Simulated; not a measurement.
## Run report: Zn, single-point calculation

Zn (Pm-3m, 1 atom in the cell), set up with DFT, LDA, dispersion d3bjatm, all-electron datasets made for the crystal.

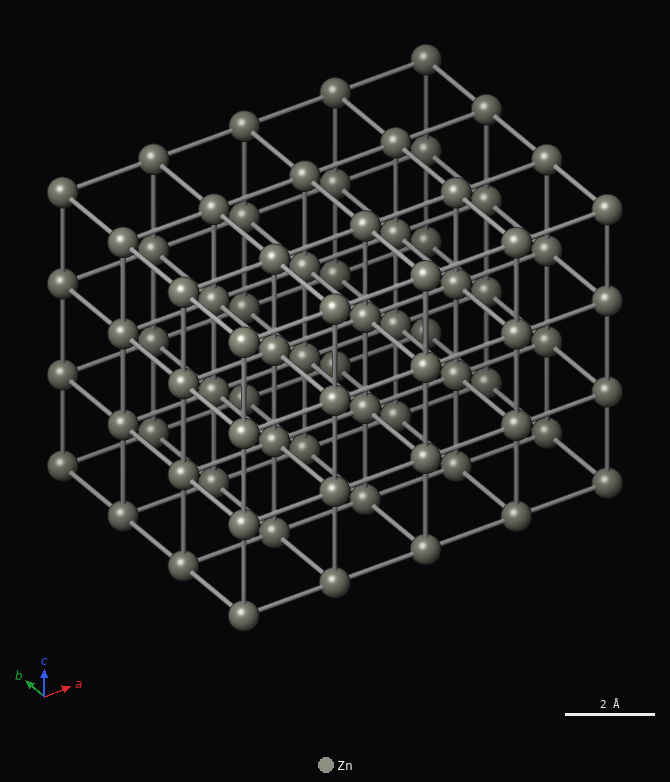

The input geometry (ball-and-stick view of the cell of the calculation, repeated 4 × 3 × 3, seen at an oblique angle). An atom can appear more than once, as a periodic image. Near neighbours in the periodic cell (some may lie outside the picture): Zn has 6 Zn at 2.45 Å.

The input:
```yaml
crystal:
  lattice:
    - [2.4543290864, 0.0, 0.0]
    - [0.0, 2.4543290864, 0.0]
    - [0.0, 0.0, 2.4543290864]
  atoms:
    - { symbol: Zn, position: [0.0, 0.0, 0.0] }
kpoints:
  mp_grid: { grid: [15, 15, 15] }
scf:
  occupations: { method: cold, width: 0.05 }
  algorithm: direct_min
hamiltonian:
  xc: lda
  pseudopotentials: { kind: all_electron, datasets: crystal }
  dispersion: d3bjatm
output:
  forces: true
  stress: true
  eigenvalues: true
```

Machine: 1 thread of Arm Neoverse V1, 112 GiB of memory available, shared host.

Launch command:
```bash
dft run input.yaml --threads 1 --pin off --max-ram 2048MiB --backend cpu --events-out ev --progress --plain --runs-dir out
```

What the program printed:
```
Error: hamiltonian.pseudopotentials.datasets: crystal, beside a feature not held to (scf.algorithm: direct_min / scf.convergence.dm_fallback; scf.algorithm: direct_min) — the datasets of this kind: all_electron run are made for its crystal, and no such run has been held to what stands beside, or a reason given rules it out; change each as told or leave it out, or set another kind (and leave the keys of all_electron out)
```

What the run reported:

| quantity | value |
| --- | --- |
| outcome | refused by the program |
| space group (tolerance 0.01 Å) | Pm-3m (221) |

What went wrong:

Settings chosen away from the usual ones: scf.algorithm = "direct_min", hamiltonian.dispersion = "d3bjatm", scf.occupations.method = "cold", scf.occupations.width = 0.05. The program refused the input: “hamiltonian.pseudopotentials.datasets: crystal, beside a feature not held to (scf.algorithm: direct_min / scf.convergence.dm_fallback; scf.algorithm: direct_min) — the datasets of this kind: all_electron run are made for its crystal, and no such run has been held to what stands beside, or a reason given rules it out …”

The run behind this lasted 0.25 s of wall time on one thread of Arm Neoverse V1. The machine was shared, and the program was a development build.
